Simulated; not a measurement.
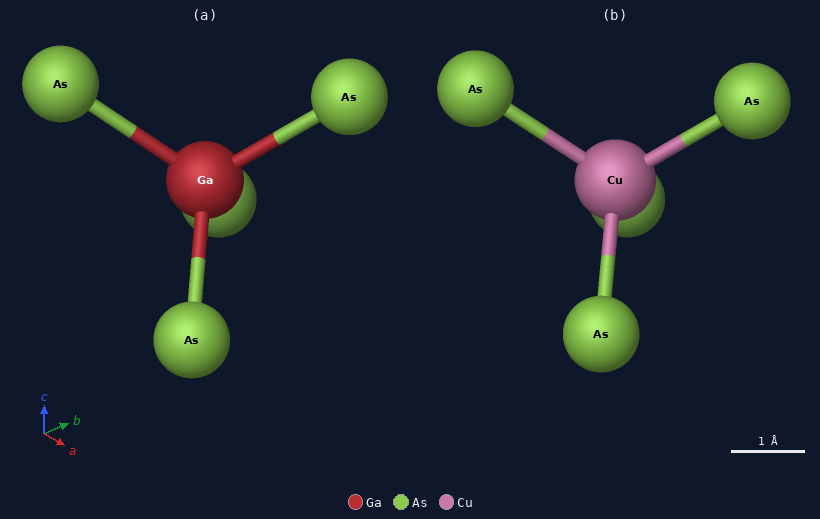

Left: perfect GaAs. Right: the same region with one point defect, after relaxing the atoms in a supercell of 128 sites. Style: ball-and-stick. Shown: the atoms within 3.3 Å of one point, from a free direction.

Method: DFT, PBEsol, PAW, plane waves. (plane-wave cutoff 420 eV; k-point mesh 1 × 1 × 1; mesh shifted by (0.25, 0.25, 0.25); collinear spin) Fermi-Dirac smearing of 0.01 eV. The axes drawn are those of the host's conventional cell.

What kind of defect was made?

Answer. A gallium atom is replaced by copper.

The charge state of the cell is 0.

What does the relaxation do around it?

Answer. In the host the Ga atom has 4 As at 2.45 Å; the Cu atom ends with 4 As at 2.33 to 2.36 Å. Of the host's atoms, an arsenic atom moves furthest from its site, by 0.12 Å. The cell's net moment is 1.91 μB.

The PBEsol relaxation behind this (128 atoms in its input) needed 41 s of wall time on one NVIDIA GB300 GPU, with 8 threads of Arm Neoverse V2. The machine was shared with other jobs. The program was a development build.
